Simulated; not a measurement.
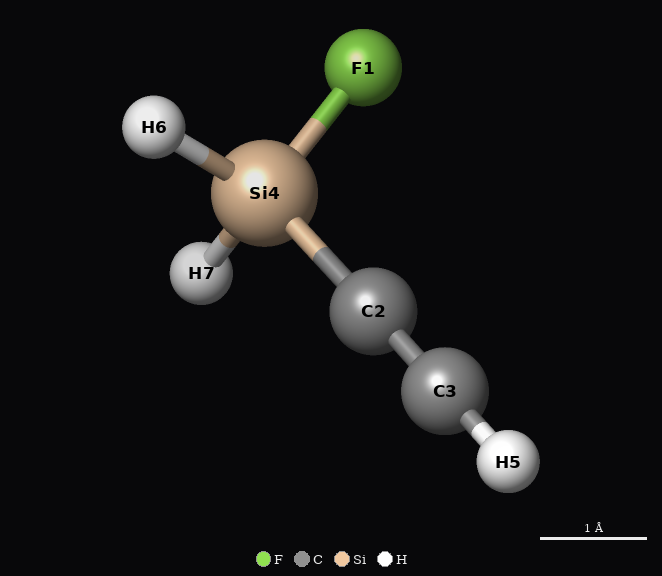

Orthographic view with a scale bar. The computed structure is the end point of a PBE-D4/def2-SVP optimisation. No frequency run is at hand to confirm it as a minimum.

Write Cartesian coordinates in Å in the frame of the picture: x to the right, y up, z towards the viewer, origin at the mean of the atomic positions.

```xyz
7
C2H3FSi
F    0.32   1.83  -1.20
C    0.41  -0.48   0.42
C    1.09  -1.24   1.11
Si  -0.62   0.64  -0.59
H    1.69  -1.91   1.72
H   -1.67   1.27   0.27
H   -1.22  -0.12  -1.73
```

The run behind this (7 atoms in its input) took 18 s of wall time on 2 threads of Arm Neoverse V2. The host was shared, and the program was a development build.
